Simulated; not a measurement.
System: CeTe$_{2}$, space group P4/nmm (No. 129), 6 atoms in the cell. Starting structure of the relaxation:

Space group P4/nmm:1 (No. 129). a = 4.556 Å, b = 4.556 Å, c = 9.095 Å, α = 90.00°, β = 90.00°, γ = 90.00°
| atom | site | symmetry | x | y | z |
| --- | --- | --- | --- | --- | --- |
| Ce | 2c | 4mm | 0.5000 | 0.0000 | 0.2673 |
| Te | 2c | 4mm | 0.5000 | 0.0000 | 0.6326 |
| Te | 2a | -4m2 | 0.0000 | 0.0000 | 0.0000 |

Computed with an electronic-structure code: DFT PBE+U, scalar-relativistic, plane waves, PAW, Ueff = 5 eV on Ce f, spin-polarised, 8×8×4 k mesh, Gaussian smearing of 0.05 eV.

How will the Ce f shell be filled?

Counting eigenvalues over 0.6 as filled, Ce has 1 filled f state (f¹), 1 up and 0 down; the eigenvalues sum to 1.1.

The run may have settled in a state above the lowest, so this need not be the ground state.

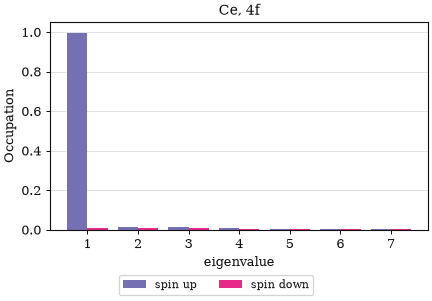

Eigenvalues of the local occupation matrix of the f shell (Löwdin-orthogonalised atomic projectors).

Timing: the PBE+U cell relaxation behind this (6 atoms in its input) took 77 s on 8 threads of Arm Neoverse V2, with a peak memory of 1.6 GiB. The host was shared with other jobs. The program was a development build.
